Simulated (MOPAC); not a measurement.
**VHSClOF (SMILES [OH][V]([F])(=[S])[Cl]) at PM6-D3**

What is the vertical ionisation energy of VHSClOF at PM6-D3? 

The calculation is run with MOPAC 23.2.5.

1 further run of the same task is left out (set aside as unsound or not needed).

### Step 1. The system as given

The species is VHSClOF (6 atoms), meant as a singlet with charge 0. SMILES: `[OH][V]([F])(=[S])[Cl]`. The shape was relaxed beforehand at PM6-D3. This is one conformer, not always the lowest.

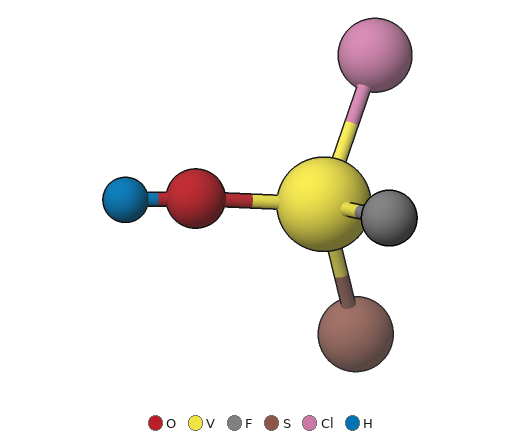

Viewed from a chosen angle; oxygen red, vanadium yellow, fluorine grey, sulfur brown, chlorine pink, hydrogen blue.

### Step 2. The harmonic vibrations at PM6-D3

job.mop

```
PM6-D3 FORCE THERMO AUX(PRECISION=6) T=10M THREADS=1

[OH][V]([F])(=[S])[Cl]
O -0.494414 1 0.261973 1 1.209181 1
V 0.240882 1 -0.031513 1 -0.284095 1
F 1.883448 1 -0.363986 1 -0.010025 1
S -0.629393 1 -1.712497 1 -1.196024 1
Cl 0.249546 1 1.797452 1 -1.452214 1
H -0.918156 1 0.366674 1 2.018792 1
```

Started as:

```console
$ mopac job.mop
```

job.out:

```text
MOPAC v23.2.5
PM6-D3 CALCULATION RESULTS
[...]
           Empirical Formula: H O V F S Cl  =     6 atoms
      MOLECULAR POINT GROUP   :   C1
[...]
 DIPOLE           X         Y         Z       TOTAL
 POINT-CHG.    -3.913     0.395    -1.829     4.338
 HYBRID        -0.054     0.792    -0.270     0.838
 SUM           -3.968     1.186    -2.099     4.643
          GRADIENT NORM =   0.05130
[...]
          ZERO POINT ENERGY       9.826 KCAL/MOL
[...]
 FREQUENCY           127.51         V 2 -- Cl5         +29.9% (111.6%)      0.2%
[...]
 FREQUENCY           135.59         O 1 -- V 2         +38.3% (157.7%)      2.9%
[...]
 FREQUENCY           684.58         O 1 -- H 6         +49.4% ( 87.1%)     15.2%
[...]
 FREQUENCY           706.07         O 1 -- H 6         +44.3% ( 84.1%)     26.2%
[...]
 FREQUENCY           748.05         O 1 -- H 6         +95.7% ( 98.8%)      0.3%
[...]
 FREQUENCY          2489.43         O 1 -- H 6         +99.6% (100.0%)    100.0%
[...]
   TEMP. (K)   PARTITION FUNCTION   H.O.F.    ENTHALPY  HEAT CAPACITY ENTROPY
                                   KCAL/MOL   CAL/MOLE    CAL/K/MOL  CAL/K/MOL
 298.00  VIB.     0.3851D+02                  2646.7111    15.7157    16.1368
         ROT.     0.3224D+06                   888.2803     2.9808    28.1858
         INT.     0.1242D+08                  3534.9914    18.6965    44.3226
         TRA.     0.1856D+28                  1480.4672     4.9680    41.0117
         TOT.                     -159.389    5015.4586    23.6645    85.3343
 200.00  VIB.     0.8440D+01                  1260.8010    12.3058    10.5426
         ROT.     0.1773D+06                   596.1613     2.9808    26.9971
[...]
           FORCE CONSTANT IN CARTESIAN COORDINATES (Millidynes/A)
    ATOM   CHEMICAL       X               Y               Z
   NUMBER   SYMBOL  FORCE CONSTANT  FORCE CONSTANT  FORCE CONSTANT
      1       O        5.900160        0.778598        0.769315
      2       V        5.012589        3.783170        3.722030
      3       F        0.434056        2.562451        0.189140
      4       S        0.539316        0.772079        2.406943
      5      Cl        0.238343        0.272793        1.116299
      6       H        3.507966        0.273047        0.272371
[...]
 * JOB ENDED NORMALLY *
[...]
```

Run time: 0.63 s. Hardware: 1 thread of Intel Xeon Platinum 8259CL at 2.50GHz (Skylake/Cascade Lake), shared host.

### Step 3. The doublet cation: a single-point energy at PM6-D3

calc.mop

```
PM6-D3 DOUBLET 1SCF CHARGE=1 DISP AUX(PRECISION=9) THREADS=1


O -0.494414 1 0.261973 1 1.209181 1
V 0.240882 1 -0.031513 1 -0.284095 1
F 1.883448 1 -0.363986 1 -0.010025 1
S -0.629393 1 -1.712497 1 -1.196024 1
Cl 0.249546 1 1.797452 1 -1.452214 1
H -0.918156 1 0.366674 1 2.018792 1
```

Started as:

```console
$ mopac calc.mop
```

calc.out:

```text
MOPAC v23.2.5
PM6-D3 CALCULATION RESULTS
[...]
           Empirical Formula: H O V F S Cl  =     6 atoms
      MOLECULAR POINT GROUP   :   C1
[...]
     SCF FIELD WAS ACHIEVED
[...]
                              SUM =         13.99116 KCAL/MOL = FINAL HEAT OF FORMATION
          TOTAL ENERGY            =      -1306.24753 EV
          ELECTRONIC ENERGY       =      -3269.73301 EV
          CORE-CORE REPULSION     =       1963.48547 EV
          COSMO AREA              =        132.13 SQUARE ANGSTROMS
          COSMO VOLUME            =        123.27 CUBIC ANGSTROMS
          IONIZATION POTENTIAL    =         12.539691 EV
          ALPHA SOMO LUMO (EV)    =        -13.518 -5.379
          BETA  SOMO LUMO (EV)    =        -12.540 -6.163
          NO. OF ALPHA ELECTRONS  =         16
          NO. OF BETA  ELECTRONS  =         15
          MOLECULAR WEIGHT        =        154.4602         POINT GROUP:  C1
[...]
                             CARTESIAN COORDINATES
   1    O       -0.494414000     0.261973000     1.209181000
   2    V        0.240882000    -0.031513000    -0.284095000
   3    F        1.883448000    -0.363986000    -0.010025000
   4    S       -0.629393000    -1.712497000    -1.196024000
   5   Cl        0.249546000     1.797452000    -1.452214000
   6    H       -0.918156000     0.366674000     2.018792000
           Empirical Formula: H O V F S Cl  =     6 atoms
      MOLECULAR POINT GROUP   :   C1
[...]
              NET ATOMIC CHARGES AND DIPOLE CONTRIBUTIONS
  ATOM NO.   TYPE          CHARGE      No. of ELECS.   s-Pop       p-Pop       d-Pop
    1          O          -0.380749        6.3807     1.56976     4.81099
    2          V           1.418935        3.5811     0.72036     0.61503     2.24568
    3          F          -0.282020        7.2820     1.91312     5.36890
    4          S          -0.013815        6.0138     1.93172     3.34055     0.74155
    5         Cl          -0.093316        7.0933     1.99757     5.09479     0.00095
    6          H           0.350966        0.6490     0.64903
 DIPOLE           X         Y         Z       TOTAL
 POINT-CHG.    -2.490    -0.426     2.584     3.614
 HYBRID         0.277    -1.069     0.019     1.105
 SUM           -2.213    -1.495     2.603     3.730
[...]
                    (S**2)  =    1.524223
[...]
 * JOB ENDED NORMALLY *
[...]
```

It took 0.18 s on 1 thread of Intel Xeon Platinum 8259CL at 2.50GHz (Skylake/Cascade Lake), shared host.

### Step 4. Outcome

At PM6-D3:

```
                                          quantity            value
                  run 2, PM6-D3: heat of formation  -159.4 kcal/mol
         run 2, PM6-D3: lowest harmonic wavenumber         128 cm⁻¹
        run 2, PM6-D3: highest harmonic wavenumber        2489 cm⁻¹
                  run 2, PM6-D3: zero-point energy      41.1 kJ/mol
                      doublet cation: total energy     -48.00371 Eh
        doublet cation: HOMO energy (over α and β)        -12.54 eV
        doublet cation: LUMO energy (over α and β)         -6.16 eV
                 doublet cation: dispersion energy     -6.85 kJ/mol
                 doublet cation: heat of formation    14.0 kcal/mol
                              doublet cation: ⟨S²⟩            1.524
vertical ionisation energy (to the doublet cation)         7.518 eV
```

What this shows: Removing an electron at fixed nuclei costs 7.52 eV (173 kcal/mol). All 12 modes (run 2, PM6-D3) are real, so the shape is a minimum at this level. ⟨S²⟩ (doublet cation) is 1.52 where a pure doublet has 0.75: the reference is spin-contaminated.
